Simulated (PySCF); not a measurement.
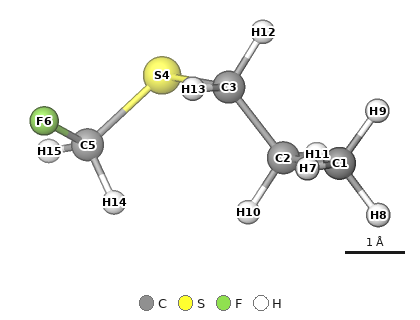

Figure 1. The structure as given in the input (ball-and-stick view, seen at a tilt; atoms are numbered from 1 in the order of the input).

# What a change does: excited-state calculation on C$_{4}$H$_{9}$FS

System: C$_{4}$H$_{9}$FS.
Method of run 1: TDDFT wB97X-D/def2-SVPD, vertical, gas phase, core orbitals frozen in the response (PySCF 2.14.0).

The geometry comes from this level: PBE0-D3(BJ)/def2-SVP. Text and figures count atoms from 1; the logs count them from 0 in places.

**Input file, run 1**
```
{"job": {"kind": "uv", "xc": "wB97X-D", "basis": "def2-SVPD", "ip": true}, "charge": 0, "multiplicity": 1}
C     -2.231893    -0.145936    -0.071481
C     -0.810604    -0.643585     0.147934
C      0.029148     0.335341     0.952557
S      1.725776    -0.222835     1.293260
C      2.499140     0.195888    -0.267119
F      2.623493     1.544583    -0.455955
H     -2.243699     0.815267    -0.609744
H     -2.821738    -0.864197    -0.660635
H     -2.753393     0.006580     0.887073
H     -0.326814    -0.828411    -0.826617
H     -0.821105    -1.615471     0.668230
H     -0.418262     0.512466     1.943529
H      0.096849     1.318966     0.460490
H      1.921599    -0.216987    -1.110991
H      3.498733    -0.267798    -0.248951
```

The first line tells a small driver script what to run in PySCF; the rest is the geometry in Å.

Launched with:
```bash
OMP_NUM_THREADS=1 python <driver script> task.json out
```

Hardware: 1 CPU thread, shared host.

**Output (run 1)**
```
coarse grid: 12640 points
cycle   1  E = -655.3630174196  dE =  5.271e-01  |g| = 5.086e-01  |ddm| = 4.571e+00
cycle   2  E = -655.3675120407  dE = -4.495e-03  |g| = 5.574e-01  |ddm| = 1.010e+00
cycle   3  E = -655.4201518977  dE = -5.264e-02  |g| = 4.662e-02  |ddm| = 4.956e-01
cycle   4  E = -655.4205545679  dE = -4.027e-04  |g| = 2.358e-02  |ddm| = 9.152e-02
cycle   5  E = -655.4206895220  dE = -1.350e-04  |g| = 4.474e-03  |ddm| = 3.622e-02
cycle   6  E = -655.4206962088  dE = -6.687e-06  |g| = 9.634e-04  |ddm| = 1.132e-02
final grid: 116536 points
cycle   7  E = -655.4971109858  dE = -1.055e-04  |g| = 6.808e-03  |ddm| = 1.219e-01
cycle   8  E = -655.4971131293  dE = -2.144e-06  |g| = 6.996e-03  |ddm| = 1.870e-02
cycle   9  E = -655.4971209940  dE = -7.865e-06  |g| = 6.311e-04  |ddm| = 5.485e-03
cycle  10  E = -655.4971210929  dE = -9.885e-08  |g| = 3.475e-04  |ddm| = 1.854e-03
cycle  11  E = -655.4971211241  dE = -3.128e-08  |g| = 6.948e-05  |ddm| = 6.982e-04
cycle  12  E = -655.4971211258  dE = -1.686e-09  |g| = 2.149e-05  |ddm| = 1.839e-04
cycle  13  E = -655.4971211261  dE = -2.241e-10  |g| = 6.435e-06  |ddm| = 6.894e-05
converged SCF energy = -655.4971211261

Static polarisability (au): isotropic 72.720, principal 64.012 67.930 86.219

Singlet excitations
state   eV       nm        f      main configurations
  1   5.9153    209.6   0.00054   H->L 0.71, H->L+6 0.12
  2   6.8742    180.4   0.04238   H->L+2 0.66, H->L+1 0.27
  3   7.2312    171.5   0.01844   H->L+1 0.56, H->L+2 0.25, H->L+4 0.10
  4   7.6708    161.6   0.03235   H->L+3 0.75
  5   7.8730    157.5   0.03395   H->L+5 0.76
  6   8.0509    154.0   0.00267   H->L+6 0.67, H->L 0.15, H->L+3 0.11
  7   8.2553    150.2   0.02075   H->L+7 0.31, H->L+8 0.18, H->L+4 0.10
  8   8.4669    146.4   0.10403   H-1->L 0.49, H->L+4 0.13
  9   8.7107    142.3   0.08043   H->L+4 0.41, H->L+7 0.15, H-1->L 0.13
 10   8.8623    139.9   0.07041   H-1->L+2 0.45, H-1->L+1 0.40

Triplet excitations (Tamm-Dancoff, eV): 5.5196 6.4080 6.9590 7.2989
Vertical ionisation energy (delta-SCF) = 9.1692 eV
```

The input of run 2 differs as follows (lines with − go, lines with + come):
```diff
-"xc": "wB97X-D"
+"xc": "CAM-B3LYP"
```

What does this change do to the results?

The total energies belong to different methods, so their difference says nothing on which is more stable or more accurate. The HOMO goes from −8.78 to −8.28 eV. The LUMO goes from 2.02 to 1.13 eV. The lowest excitation goes from 5.92 to 5.82 eV. The strongest computed line goes from 8.47 to 8.41 eV (the strongest in each run, whichever transition that is). The functional changes from wB97X-D to CAM-B3LYP. The SCF takes 12 iterations against 13.

**Output (run 2)**
```
coarse grid: 12640 points
cycle   1  E = -655.3309230121  dE =  4.982e-01  |g| = 4.992e-01  |ddm| = 4.747e+00
cycle   2  E = -655.3231761875  dE =  7.747e-03  |g| = 6.018e-01  |ddm| = 1.049e+00
cycle   3  E = -655.3847656155  dE = -6.159e-02  |g| = 5.053e-02  |ddm| = 5.082e-01
cycle   4  E = -655.3851885564  dE = -4.229e-04  |g| = 2.571e-02  |ddm| = 9.187e-02
cycle   5  E = -655.3853412854  dE = -1.527e-04  |g| = 4.998e-03  |ddm| = 3.838e-02
cycle   6  E = -655.3853481386  dE = -6.853e-06  |g| = 1.124e-03  |ddm| = 1.065e-02
final grid: 116536 points
cycle   7  E = -655.4663626292  dE = -3.046e-05  |g| = 3.978e-03  |ddm| = 5.787e-02
cycle   8  E = -655.4663620516  dE =  5.776e-07  |g| = 4.621e-03  |ddm| = 9.997e-03
cycle   9  E = -655.4663658433  dE = -3.792e-06  |g| = 3.303e-04  |ddm| = 3.845e-03
cycle  10  E = -655.4663658609  dE = -1.764e-08  |g| = 1.823e-04  |ddm| = 6.202e-04
cycle  11  E = -655.4663658688  dE = -7.906e-09  |g| = 3.122e-05  |ddm| = 2.755e-04
cycle  12  E = -655.4663658691  dE = -3.018e-10  |g| = 9.641e-06  |ddm| = 7.656e-05
converged SCF energy = -655.4663658691

Static polarisability (au): isotropic 73.015, principal 64.231 68.282 86.533

Singlet excitations
state   eV       nm        f      main configurations
  1   5.8236    212.9   0.00054   H->L 0.56, H->L+1 0.19
  2   6.6657    186.0   0.04262   H->L+2 0.54, H->L+1 0.34
  3   6.9572    178.2   0.01244   H->L+1 0.39, H->L+2 0.39, H->L 0.08
  4   7.4485    166.5   0.02624   H->L+3 0.80
  5   7.6922    161.2   0.02386   H->L+5 0.77
  6   7.7999    159.0   0.00674   H->L+7 0.32, H->L+6 0.20, H->L 0.19
  7   8.0524    154.0   0.02181   H->L+6 0.41, H->L+4 0.26, H->L+8 0.09
  8   8.2373    150.5   0.02917   H->L+4 0.28, H-1->L 0.23, H->L+8 0.09
  9   8.4137    147.4   0.11392   H-1->L 0.35, H->L+7 0.14, H->L+6 0.13
 10   8.6115    144.0   0.01871   H-1->L+1 0.56, H-1->L+2 0.19, H-1->L 0.10

Triplet excitations (Tamm-Dancoff, eV): 5.3836 6.2425 6.6119 7.0493
Vertical ionisation energy (delta-SCF) = 9.1715 eV
```

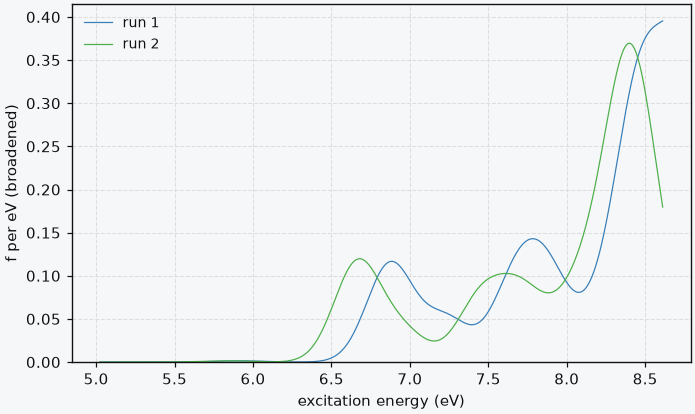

Figure 2. Absorption of the two runs from their computed states, each broadened by a Gaussian of 0.35 eV full width; the range ends where the shorter list of states ends.

**The two runs side by side**

```tsv
quantity	run 1	run 2
outcome	converged	converged
total energy (hartree)	−655.497121	−655.466366
HOMO (eV)	−8.78	−8.28
LUMO (eV)	2.02	1.13
dipole moment (D)	2.01	2.00
lowest excitation (eV)	5.92	5.82
SCF iterations	13	12
strongest computed line (eV)	8.47	8.41
basis functions	202	202
wall time (shared host)	58 s	62 s
```

Hardware for the timed runs behind this: one thread of Arm Neoverse V1. The machines were shared with other jobs.
